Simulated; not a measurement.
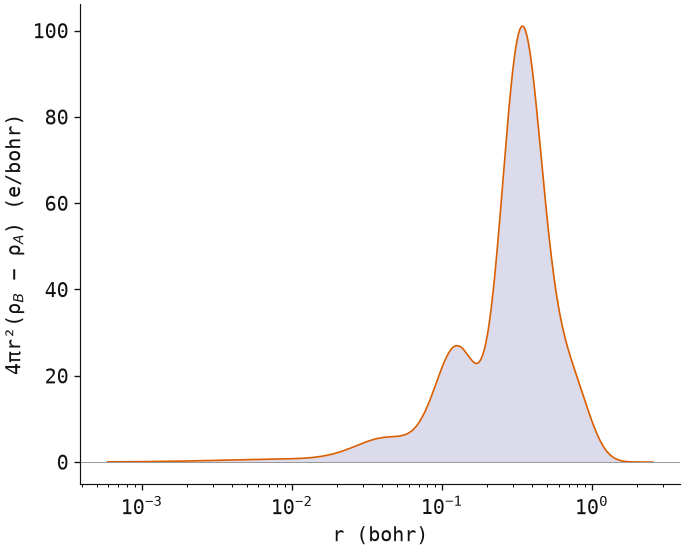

Two charge states of astatine were computed: At¹⁷⁺ in [Xe] 4f14; At⁵⁸⁺ in [Ar] 3d9 (high spin). The calculation used the in-house radial solver at this level: scalar-relativistic Kohn-Sham, LB94 model potential, spin-polarised, spherical densities, finite nucleus.

The plot shows the radial density of run B less that of run A; on the logarithmic r axis, areas aren't charges.

Which run is A and which is B? Where does the charge move?

Answer. A is At⁵⁸⁺ in [Ar] 3d9 (high spin); B is At¹⁷⁺ in [Xe] 4f14. B holds 41 electrons more than A where the difference is positive (most at r = 0.34 bohr) and hardly less anywhere, a net change of +41.

Timing: of two timed runs behind this, the shorter took 0.13 s of wall time and the longer 0.24 s, on one thread (processor not recorded).
